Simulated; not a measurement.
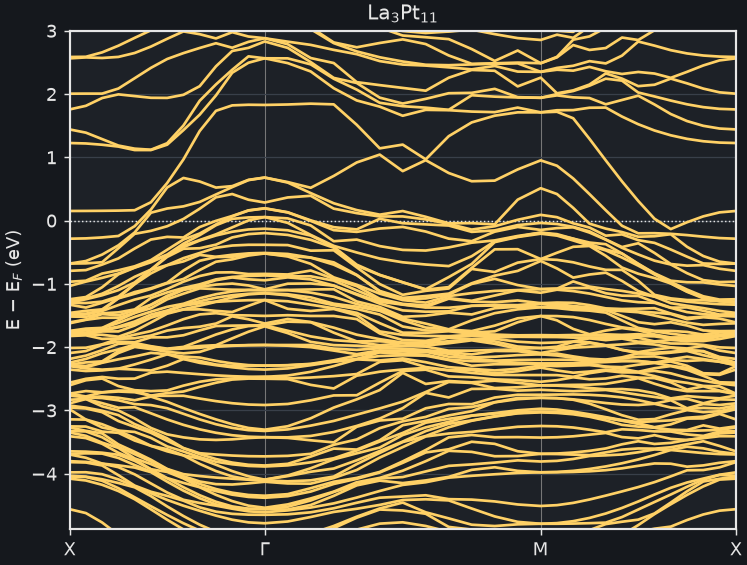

Band structure. Energies are counted from the Fermi level.

Input of the run:

```
crystal:
  lattice:
    - [4.2360015527, 0.0, 0.0]
    - [0.0, 4.2360015527, 0.0]
    - [0.0, 0.0, 27.7080046582]
  atoms:
    - { symbol: Pt, position: [0.5, 0.0, 0.2751885412] }
    - { symbol: Pt, position: [0.0, 0.5, 0.2751885412] }
    - { symbol: La, position: [0.0, 0.0, 0.3467777635] }
    - { symbol: Pt, position: [0.5, 0.5, 0.3488420527] }
    - { symbol: Pt, position: [0.5, 0.0, 0.4243353767] }
    - { symbol: Pt, position: [0.0, 0.5, 0.4243353767] }
    - { symbol: La, position: [0.0, 0.0, 0.5] }
    - { symbol: Pt, position: [0.5, 0.5, 0.5000000014] }
    - { symbol: Pt, position: [0.5, 0.0, 0.5756646271] }
    - { symbol: Pt, position: [0.0, 0.5, 0.5756646271] }
    - { symbol: La, position: [0.0, 0.0, 0.6532222355] }
    - { symbol: Pt, position: [0.5, 0.5, 0.6511579453] }
    - { symbol: Pt, position: [0.5, 0.0, 0.7248114558] }
    - { symbol: Pt, position: [0.0, 0.5, 0.7248114558] }
basis:
  ecutwfc: 420
kpoints:
  mp_grid: { grid: [8, 8, 1] }
  band_path:
    path: [[0.5, 0, 0], [0, 0, 0], [0.5, 0.5, 0], [0.5, 0, 0]]
    npoints: 12
hamiltonian:
  xc: pbe
scf:
  occupations: { method: gaussian, width: 0.1 }
  n_extra_bands: 49
output:
  forces: true
  eigenvalues: true
  hubbard: { sites: [{ species: La, l: f }] }
  populations: true
  fatbands: true
  write_density: true
  write_potential: true
  elf: true
  volumetric_format: npy
efield:
  axis: 3
  dipole_correction: true
  ramp_width: 0.04
```

Run as:
```bash
dft run input.yaml --threads 4 --pin off --max-ram 10240MiB --backend cpu --events-out ev --progress --plain --runs-dir out
```

Is there a gap at the Fermi level?

A metal: bands cross the Fermi level along this path.

On which lines of the path do bands cross the Fermi level?

Bands cross the Fermi level on every line of the path.

Spin-orbit coupling is left out, which matters for Pt.

Timing: the PBE single point behind this (14 atoms in its input) took 1.8 min of wall time on 4 threads of Intel Xeon Platinum 8375C (Ice Lake), with a peak memory of 3.3 GiB. The host was shared, so the time is rough. The program was a development build.
